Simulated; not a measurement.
# Settings and their price: twisted h-ZnO/Janus MoSSe double bilayer, 38.21° (70 atoms)

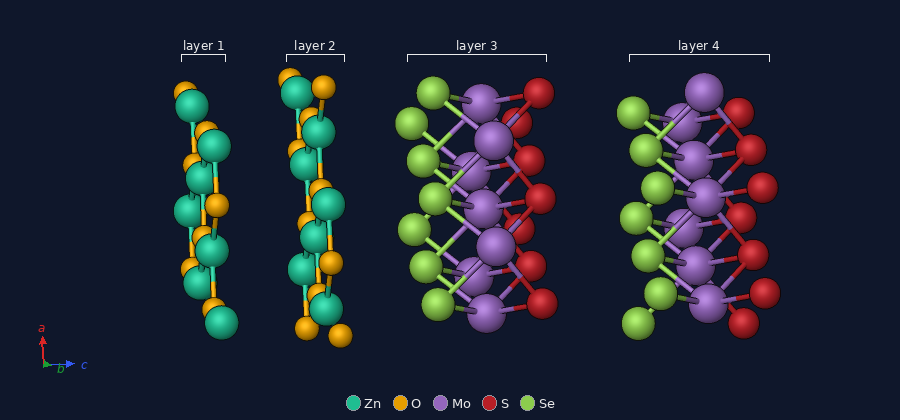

The cell (zinc teal, oxygen orange, molybdenum purple, sulfur red, selenium green). Bonds to atoms that aren't drawn are left out. Some periodic images of atoms are drawn too.

The cell holds 70 atoms: 14 Zn, 14 O, 14 Mo, 14 S and 14 Se. Its edges and angles: a = 8.612 Å, b = 8.612 Å, c = 28.730 Å, α = 90.0°, β = 90.0°, γ = 120.0°. It derives from ZnO and MoSeS. h-ZnO (a = 3.29 Å) under Janus MoSSe (a = 3.22 Å), double bilayer, commensurate cell of 7 unit cells a layer, twist 38.21 deg, both strained to the mean lattice constant; facing planes 3.44, 3.47, 3.36 Å apart; 12 Å of vacuum; layers as built, displaced by a Gaussian of 0.01 Å. Regions: layer 1, 14 atoms (7 Zn and 7 O); layer 2, 14 atoms (7 Zn and 7 O); layer 3, 21 atoms (7 Mo, 7 S and 7 Se); layer 4, 21 atoms (7 Mo, 7 S and 7 Se). Vacuum lies along c.

Geometry: as built.

Reference run: Kohn-Sham DFT, PBE+D3(BJ), PAW (set soft_2), plane waves, cutoff 420 eV, Γ point, fixed occupations.

| Property | Result |
| --- | --- |
| r.m.s. force component | 0.1898 eV/Å |
| gap (highest filled to lowest empty level) | 1.089 eV |
| SCF cycles | 13 |
| time | 39 s on 4 threads of Arm Neoverse V2, shared host |

Q: Estimate how much each variant changes the results, and its time and memory.
- isolated slab (cell lengthened by the program)
- functional BLYP+D3(BJ)
- functional r2SCAN+D3(BJ) (500 eV)
- dispersion D4

Each row is set against the plane-wave reference (Kohn-Sham DFT, PBE+D3(BJ), PAW (set soft_2), plane waves; r.m.s. force component 0.190 eV/Å). Energies are set beside the reference only for runs with its functional, potentials and electron count. Times are for 4 threads of Arm Neoverse V2, shared host. The reference's time includes grids, which some other runs skip.

```csv
run,"Δ force, r.m.s. (meV/Å)",share of r.m.s. force (%),Δ energy (meV/atom),Δ gap (eV),cycles,time,host memory (GiB)
reference,-,-,-,-,13,39 s,2.7
isolated slab (cell lengthened by the program),13.4,7.06,1.04,-0.332,25,2 min,4.8
functional BLYP+D3(BJ),139,73.1,-,-0.028,14,37 s,2.7
functional r2SCAN+D3(BJ) (500 eV),68.5,36.1,-,0.202,15,1.7 min,5.5
dispersion D4,8.40,4.43,-,0,13,37 s,2.6
```

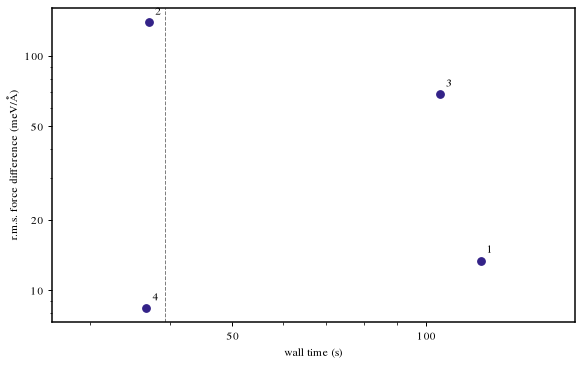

Force difference from the reference against wall time; the dashed line marks the reference's time. Points: 1 isolated slab (cell lengthened by the program); 2 functional BLYP+D3(BJ); 3 functional r2SCAN+D3(BJ) (500 eV); 4 dispersion D4.

Among the changes of functional, dispersion, potentials or spin set against this reference, functional BLYP+D3(BJ) moves the forces most, by 139 meV/Å r.m.s. (73 %). The slab bears a dipole and has periodic images along its normal, so a spurious field crosses the vacuum.

[Logs are printed without paths, hosts, clocks, repeated set-up lines and the standing remarks that a program may print on its own settings, such as how far it seeks lower states.]

[Hosts, paths, dates, database ids (printed as entryN), source tags and the programs' standing remarks are cut or masked in the printed files.]
